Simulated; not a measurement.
# VAsS3: a trial structure relaxed, part 3 of 4

Where does VAsS3 go from the start given, tetragonal perovskite type (P4mm, No. 99)?

DFT PBE, scalar-relativistic, plane waves, PAW.

## Step 4: Relaxing cell and atoms

Contents of input.yaml:

```yaml
crystal:
  lattice:
    - [4.5435320603, 0.0, 0.0]
    - [0.0, 4.5435320603, 0.0]
    - [0.0, 0.0, 5.9137911709]
  atoms:
    - { symbol: V, position: [0.0, 0.0, 0.2381113597], spin: 2.28 }
    - { symbol: As, position: [0.5, 0.5, 0.5543507153] }
    - { symbol: S, position: [0.5, 0.5, 0.9143439863] }
    - { symbol: S, position: [0.0, 0.5, 0.3765969693] }
    - { symbol: S, position: [0.5, 0.0, 0.3765969693] }
basis:
  ecutwfc: 420
kpoints:
  mp_grid: { grid: [8, 8, 6] }
hamiltonian:
  xc: pbe
scf:
  occupations: { method: gaussian, width: 0.1 }
output:
  forces: true
  stress: true
  eigenvalues: true
  populations: true
magnetization:
  spin_polarized: true
relax:
  adjacent_minimum: "off"
  f_tol: 0.01
  max_steps: 80
  cell: { stress_tol: 0.05 }
```

The run is started by

```bash
$ dft run input.yaml --threads 1 --pin off --max-ram 2560MiB --backend cpu --events-out ev --progress --plain --runs-dir out
```

What it wrote:

```text
Warning: RAYON_NUM_THREADS=1 ignored (pool sized by the plan → 1); use --threads N
Engine: dft, aarch64-unknown-linux-gnu
Pseudopotentials: kind: paw
Pseudopotential: V, paw, valence charge 13, recommended cutoff 420 eV (normal), V.paw
Pseudopotential: As, paw, valence charge 15, recommended cutoff 420 eV (normal), As.paw
Pseudopotential: S, paw, valence charge 6, recommended cutoff 420 eV (normal), S.paw
Functional definition: PBE
  parameter kappa = 0.804
  parameter beta = 0.06672455060314922
  exchange = pbe_x(kappa = kappa, mu = beta*pi^2/3)
  correlation = pbe_c(beta = beta)
Crystal: 5 atoms, lattice volume = 122.082 Å³
Basis set: ecut = 420 eV, 2371 PW (Γ), exchange–correlation on 64×64×80 points (8 copies of the dense FFT grid, shifted against one another)
Bands: 30, of which v1, the nominal top of the filled ones, is band 23 counted from 1 (22 counted from 0)
Symmetry: 8 space group operations
Space group: P4mm (ITA 99), of the structure as read, at distance tolerance 5.0e-5 Å
Magnetic group: BNS 99.163 (UNI 823), of the structure as read, at distance tolerance 5.0e-5 Å
k-points: 60 of 384 (time reversal used)
Non-local potential: V, projectors of the file, l = 0: 3, l = 1: 2, l = 2: 3, l = 3: 1
Non-local potential: As, projectors of the file, l = 0: 2, l = 1: 2, l = 2: 3, l = 3: 1
Non-local potential: S, projectors of the file, l = 0: 2, l = 1: 2, l = 2: 2
PAW form: soft (Blöchl's): semilocal exchange-correlation on the pseudo side does not see the compensation charge
PAW one-centre angular grid: V, 590 points (default); XC on 64 Gauss nodes
PAW one-centre angular grid: As, 590 points (default); XC on 64 Gauss nodes
PAW one-centre angular grid: S, 110 points (default); XC on 64 Gauss nodes
Initial density: superposition of atomic densities (chi_scale 0.1, normalization cell, long waves kept (reshape's long-wave potential 0.05 eV rms))
Starting moments: Σ|m| = 2.28 μB on 1 of 5 sites
Initial wavefunctions: pseudopotential atomic-orbital guess
Functional: x = pbe(κ = 0.804, μ = 0.2195149727645171), c = pbe(β = 0.06672455060314922)
SCF iter   1: F=—  HF=-10475.752146 eV  |F-HF|=—  |Δ(HF+E_count)|=         —  Δρ=3.79e-2 (↑3.79e-2 ↓2.36e-2)  dr2=8.98e0  dr2_m=2.00e-1  M=2.525 μB ∫|m|=2.754 μB  β_m=0.30  ethr=3.10e-3  ⟨swp⟩=6.2  Hψ=15095  notcnv=0
Mixer restart at iter 1: flushing history
preconditioner: auto → Kerker (q_TF=auto, 2.319 Å⁻¹)  [metal: Δε(μ)=0.035 eV  Ē_g=7.840 eV  σ=0.100 eV  W_gap=0.19  n_scr=28 (ndim 8)  ℏωp=17.8 eV  f_vac=0.088  D(μ)=2.92/eV (n_scr^D=18)]
spin=Collinear: Kerker preconditioning applied to the charge; magnetization (m = ρ↑ − ρ↓) channel mixes plain (no charge-response kernel on spin).
SCF iter   2: F=—  HF=-10475.593632 eV  |F-HF|=—  |Δ(HF+E_count)|=   1.59e-1  Δρ=2.29e-2 (↑2.29e-2 ↓1.70e-2)  dr2=4.42e0  dr2_m=6.79e-2  M=2.473 μB ∫|m|=2.781 μB  β_m=0.55  ethr=3.10e-3  ⟨swp⟩=3.2  Hψ=7400  notcnv=0  defer=236
SCF iter   3: F=—  HF=-10475.009932 eV  |F-HF|=—  |Δ(HF+E_count)|=   5.84e-1  Δρ=5.88e-3 (↑5.88e-3 ↓5.33e-3)  dr2=4.30e-1  dr2_m=2.61e-3  M=2.414 μB ∫|m|=2.903 μB  β_m=0.64  ethr=3.10e-3  ⟨swp⟩=3.0  Hψ=6330  notcnv=0  defer=235
SCF iter   4: F=—  HF=-10474.898230 eV  |F-HF|=—  |Δ(HF+E_count)|=   1.12e-1  Δρ=5.49e-3 (↑5.49e-3 ↓2.39e-3)  dr2=7.65e-2  dr2_m=5.57e-3  M=2.339 μB ∫|m|=2.917 μB  β_m=0.77  ethr=9.36e-4  ⟨swp⟩=3.4  Hψ=6396  notcnv=0  defer=192
SCF iter   5: F=—  HF=-10474.948654 eV  |F-HF|=—  |Δ(HF+E_count)|=         —  Δρ=2.67e-3 (↑2.67e-3 ↓1.14e-3)  dr2=2.77e-2  dr2_m=1.95e-3  M=2.297 μB ∫|m|=2.866 μB  β_m=0.77  ethr=1.66e-4  ⟨swp⟩=2.0  Hψ=6789  notcnv=0  defer=193
Mixer restart at iter 5: flushing history
SCF iter   6: F=—  HF=-10474.950716 eV  |F-HF|=—  |Δ(HF+E_count)|=   2.06e-3  Δρ=1.48e-3 (↑1.48e-3 ↓7.14e-4)  dr2=9.59e-3  dr2_m=5.12e-4  M=2.318 μB ∫|m|=2.885 μB  β_m=0.76  ethr=6.03e-5  ⟨swp⟩=2.0  Hψ=6772  notcnv=0  defer=191
SCF iter   7: F=—  HF=-10474.951723 eV  |F-HF|=—  |Δ(HF+E_count)|=   1.01e-3  Δρ=7.88e-4 (↑7.88e-4 ↓5.01e-4)  dr2=5.39e-3  dr2_m=1.19e-4  M=2.312 μB ∫|m|=2.875 μB  β_m=0.88  ethr=2.08e-5  ⟨swp⟩=2.0  Hψ=6499  notcnv=0  defer=191
SCF iter   8: F=—  HF=-10474.954172 eV  |F-HF|=—  |Δ(HF+E_count)|=   2.45e-3  Δρ=5.22e-4 (↑5.22e-4 ↓2.28e-4)  dr2=1.81e-3  dr2_m=4.11e-5  M=2.324 μB ∫|m|=2.883 μB  β_m=0.94  ethr=1.17e-5  ⟨swp⟩=2.3  Hψ=5285  notcnv=0  defer=192
SCF iter   9: F=—  HF=-10474.954922 eV  |F-HF|=—  |Δ(HF+E_count)|=   7.50e-4  Δρ=6.60e-4 (↑6.60e-4 ↓1.46e-4)  dr2=8.11e-4  dr2_m=1.04e-4  M=2.316 μB ∫|m|=2.872 μB  β_m=0.97  ethr=3.93e-6  ⟨swp⟩=2.0  Hψ=6236  notcnv=0  defer=193
SCF iter  10: F=—  HF=-10474.955217 eV  |F-HF|=—  |Δ(HF+E_count)|=   2.95e-4  Δρ=2.18e-4 (↑2.18e-4 ↓7.67e-5)  dr2=1.77e-4  dr2_m=1.04e-5  M=2.318 μB ∫|m|=2.873 μB  β_m=0.88  ethr=1.76e-6  ⟨swp⟩=2.0  Hψ=5922  notcnv=0  defer=193
SCF iter  11: F=—  HF=-10474.955251 eV  |F-HF|=—  |Δ(HF+E_count)|=   3.41e-5  Δρ=4.27e-5 (↑4.27e-5 ↓3.00e-5)  dr2=1.30e-5  dr2_m=2.34e-7  M=2.319 μB ∫|m|=2.874 μB  β_m=0.94  ethr=3.85e-7  ⟨swp⟩=2.0  Hψ=5861  notcnv=0  defer=194
SCF iter  12: F=—  HF=-10474.955278 eV  |F-HF|=—  |Δ(HF+E_count)|=   2.73e-5  Δρ=1.90e-5 (↑1.90e-5 ↓7.68e-6)  dr2=8.84e-7  dr2_m=9.57e-8  M=2.320 μB ∫|m|=2.875 μB  β_m=0.97  ethr=2.83e-8  ⟨swp⟩=2.1  Hψ=5329  notcnv=0  defer=194
SCF iter  13: F=—  HF=-10474.955279 eV  |F-HF|=—  |Δ(HF+E_count)|=   1.26e-6  Δρ=4.15e-6 (↑4.15e-6 ↓2.22e-6)  dr2=6.57e-8  dr2_m=2.73e-9  M=2.320 μB ∫|m|=2.875 μB  β_m=0.99  ethr=1.92e-9  ⟨swp⟩=2.1  Hψ=5504  notcnv=0  defer=194
SCF iter  14: F=-10474.955279 eV  HF=-10474.955279 eV  |F-HF|=3.76e-8  |Δ(HF+E_count)|=   5.63e-8  Δρ=3.69e-6 (↑3.69e-6 ↓1.42e-6)  dr2=5.11e-8  dr2_m=2.02e-9  M=2.320 μB ∫|m|=2.875 μB  ethr=1.43e-10  ⟨swp⟩=7.9  Hψ=16253  notcnv=0
SCF 1 converged in 14 iterations: F = -10474.955279 eV  dr2 = 5.11e-8
relax step   1: F+E_penalty+E_count = -10474.95527942 eV  Δ(F+E_penalty+E_count) = +0.000e0 eV  max|allowed force component| = 1.818e-1 eV/Å  Δτ_max = 0.0000 Å  P = +0.022 GPa  Ω = 122.082 Å³  (14 SCF iters, dr2 threshold 1.00e-7 eV, accepted)
[... 19 lines left out ...]
relax step   2: F+E_penalty+E_count = -10474.96089084 eV  Δ(F+E_penalty+E_count) = -5.611e-3 eV  max|allowed force component| = 1.238e-1 eV/Å  Δτ_max = 0.0408 Å  P = -0.012 GPa  Ω = 120.976 Å³  energy of the carried Pulay correction = +1.047e-4 eV  (10 SCF iters, dr2 threshold 5.00e-7 eV, accepted)
[... 13 lines left out ...]
relax step   3: F+E_penalty+E_count = -10474.96172982 eV  Δ(F+E_penalty+E_count) = -8.390e-4 eV  max|allowed force component| = 2.542e-2 eV/Å  Δτ_max = 0.0059 Å  P = -0.075 GPa  Ω = 121.063 Å³  energy of the carried Pulay correction = +9.644e-5 eV  (7 SCF iters, dr2 threshold 5.00e-7 eV, accepted)
[... 15 lines left out ...]
relax step   4: F+E_penalty+E_count = -10474.96192607 eV  Δ(F+E_penalty+E_count) = -1.963e-4 eV  max|allowed force component| = 1.051e-2 eV/Å  Δτ_max = 0.0064 Å  P = -0.038 GPa  Ω = 120.806 Å³  energy of the carried Pulay correction = +1.209e-4 eV  (10 SCF iters, dr2 threshold 4.04e-8 eV, accepted)
[... 13 lines left out ...]
relax step   5: F+E_penalty+E_count = -10474.96194709 eV  Δ(F+E_penalty+E_count) = -2.101e-5 eV  max|allowed force component| = 3.698e-3 eV/Å  Δτ_max = 0.0005 Å  P = -0.009 GPa  Ω = 120.766 Å³  energy of the carried Pulay correction = +1.247e-4 eV  (8 SCF iters, dr2 threshold 6.91e-9 eV, accepted)
[... 16 lines left out ...]
relax step   6: F+E_penalty+E_count = -10474.96182183 eV  Δ(F+E_penalty+E_count) = +1.253e-4 eV  max|allowed force component| = 3.672e-3 eV/Å  Δτ_max = 0.0000 Å  P = -0.009 GPa  Ω = 120.766 Å³  stress off target by 1.67e-2 GPa  SCF on the basis re-selected at this cell (its energy is not comparable with the rows above)  (10 SCF iters)
basis re-selected at this cell: Δ(F+E_penalty+E_count) = +1.253e-4 eV, ΔP = -0.000 GPa vs the last step (what re-selecting the basis moved, of the pressure what is left beyond the Pulay correction that the steps carried, after the strain that the cell walked since its last selection, with what the two solves' SCF thresholds leave and, on support functions, any second-order correction that the steps lacked; it is no measure of the basis error at this ecutwfc). This SCF's stress stands 1.67e-2 GPa from its target on what of the cell is left free (relax.cell.stress_tol is 5.00e-2 GPa) and its largest allowed force component is 3.67e-3 eV/Å (relax.f_tol is 1.00e-2 eV/Å): within both
SCF converged after 10 iterations
Magnetization: 2.2743 μB (24.1371 up, 21.8629 down)
Absolute magnetization: 2.8674 μB (∫|ρ↑−ρ↓|, with the PAW one-centre terms)
Spin contamination: 0.1683 ħ² per cell (⟨S²⟩ above its minimum at these occupations)
Per-site moments (μB) at R_I (Å): [(2.0316764600799977, 0.9972325096301575), (-0.004980422398180243, 0.8828801193466378), (-0.013511464018806922, 0.8828801193466378), (-0.10052217609449686, 0.9972325096301575), (-0.100522176094497, 0.9972325096301575)]
Free energy (F): -10474.961822 eV
Harris-Foulkes:  -10474.961822 eV  (|F-HF|=1.82e-12)
Internal energy: -10474.946346 eV  (E = F + TS)
E sigma→0 (E₀):  -10474.954084 eV
Entropy (-TS):   -0.015476 eV (-3.095 meV/atom)
Fermi energy:    5.857842 eV
--- Per-component energies (eV) ---
  E_band       = -608.301626
  E_kinetic    = 754.468386
  E_local      = -4674.829825  (includes V_loc(G=0)·N_el)
  E_nonlocal   = -624.610362
  E_hartree    = 2211.890664
  E_xc         = -497.746582
  E_vxc        = -502.389690  (∫ρ·V_xc dr)
  E_paw        = -4751.640951  (= ΣΔE_a)
  E_vpaw       = 15.278220  (= ΣTr[D̂ρ^β])
  E_aug_tail   = 0.000293  (compensation charges beyond the density's cutoff)
  E_ewald      = -2892.477969
  E_smearing   = -0.015476  (= −TS)
  E_closure    = -0.000000  (closes the sum)
  Σ components = -10474.961822   (vs F -10474.961822, Δ=0.00e0)
--- Forces (eV/Å), atoms counted from 1 ---
  atom   1  V     -0.00000000     0.00000000     0.00360988
  atom   2  As    -0.00000000    -0.00000000     0.00367164
  atom   3  S      0.00000000     0.00000000    -0.00136986
  atom   4  S      0.00000000    -0.00000000    -0.00295652
  atom   5  S     -0.00000000     0.00000000    -0.00295652
  max |Σ_I F_I| component: 1.39e-6 eV/Å
--- Stress (GPa, compression-positive) ---
       -0.016694       0.000000       0.000000
        0.000000      -0.016694      -0.000000
        0.000000      -0.000000       0.005302
  P = ⅓ Tr σ = -0.0094 GPa (-0.094 kbar)
--- Band table (eV; the first three rows and the last of 120) ---
  k-point 0 ↑: bands = ["-59.2374", "-33.1856", "-33.0725", "-33.0725", "-30.7183", "-30.7173", "-30.6587", "-30.6555", "-30.6555", "-9.4325", "-6.6965", "-6.2769", "-3.1251", "-0.2217", "-0.2217", "2.4548", "2.9387", "3.0805", "3.1980", "3.1980", "4.7404", "4.7404", "4.9201", "5.8360", "6.6719", "6.6719", "7.5504", "8.1009", "8.1349", "8.1349"]
[... 3 lines left out ...]
--- Relaxed structure (5 steps of the walk, 5 accepted, 1 SCFs on fresh bases) ---
  F+E_penalty+E_count = -10474.96182183 eV   max|allowed force component| = 3.672e-3 eV/Å   (the final SCF, on the basis selected at the relaxed cell)
  cell:  # Å, volume = 120.7661 Å³
    - [4.50904319976162, 1.7639368094144908e-34, 9.878046132721148e-33]
    - [8.819684047072454e-35, 4.50904319976162, 0.0]
    - [1.2857112314856668e-32, 0.0, 5.939861866045041]
  atoms:
    - { symbol: V, position: [5.213771577172247e-34, 8.236092143148846e-84, 0.23029010110398934] }
    - { symbol: As, position: [0.49999999999999994, 0.49999999999999994, 0.5574773388066262] }
    - { symbol: S, position: [0.49999999999999994, 0.49999999999999994, 0.9178081830431485] }
    - { symbol: S, position: [6.9093070494233905e-34, 0.49999999999999994, 0.377212188473118] }
    - { symbol: S, position: [0.49999999999999994, 4.207686607651266e-68, 0.377212188473118] }
--- Löwdin populations: 5 sites ---
  site symbol       q [e]    m [muB]
     0      V     12.1876     2.5761
     1     As     14.4561     0.0183
     2      S      6.4593    -0.0317
     3      S      6.2951    -0.1637
     4      S      6.2951    -0.1637
  spilling = 0.006671 (of n_electrons = 46.000000)
```

It took 4.5 min on 1 thread of Arm Neoverse V2, shared host; peak memory 0.62 GiB.

Relaxation path:

```csv
step,E - E(step 1) (eV/cell),largest force component (eV/Å),pressure (GPa),volume (Å³)
1,0.0000,0.1818,0.02,122.08
2,-0.0056,0.1238,-0.01,120.98
3,-0.0065,0.0254,-0.07,121.06
4,-0.0066,0.0105,-0.04,120.81
5,-0.0067,0.0037,-0.01,120.77
6,-0.0065,0.0037,-0.01,120.77
```

Step 1 is the start. Step 6 repeats the geometry before it on a plane-wave basis chosen anew for that cell, so its energy need not be comparable with the rows above.

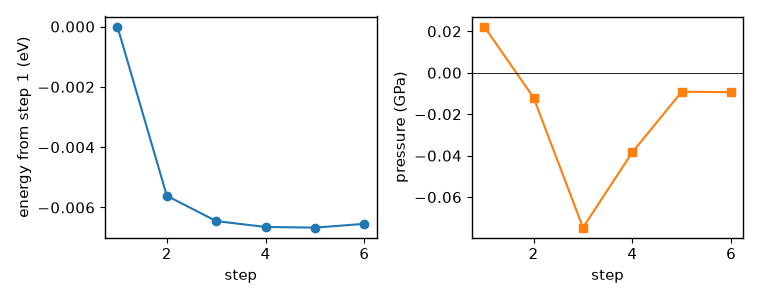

Energy and pressure along the relaxation.

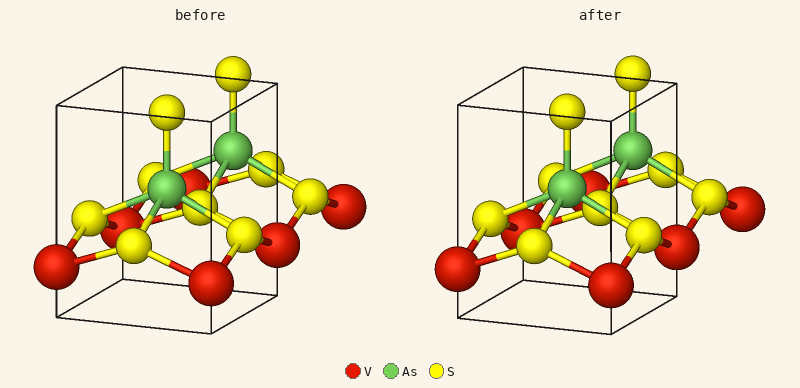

Before and after, at one scale. The change is too small to see at this scale.

|  | before | after | change |
| --- | --- | --- | --- |
| a (Å) | 4.544 | 4.509 | -0.8 % |
| b (Å) | 4.544 | 4.509 | -0.8 % |
| c (Å) | 5.914 | 5.940 | +0.4 % |
| volume (Å³/atom) | 24.42 | 24.15 | -1.1 % |
| shortest distance (Å) | 2.129 | 2.140 | +0.5 % |
| space group (0.01 Å) | P4mm | P4mm | same |

Forces and stress were held to the start's 8 operations: a distortion of lower symmetry was not tested.

Per atom:

```csv
atom,moment in the atom's sphere (μB),Löwdin electrons
V1,2.03,12.19
As2,0.00,14.46
S3,-0.01,6.46
S4,-0.10,6.30
S5,-0.10,6.30
```

The Löwdin counts miss 0.31 of the 46 electrons, which the atomic orbitals do not span, so they are no charges.

[end of part 3 of 4]
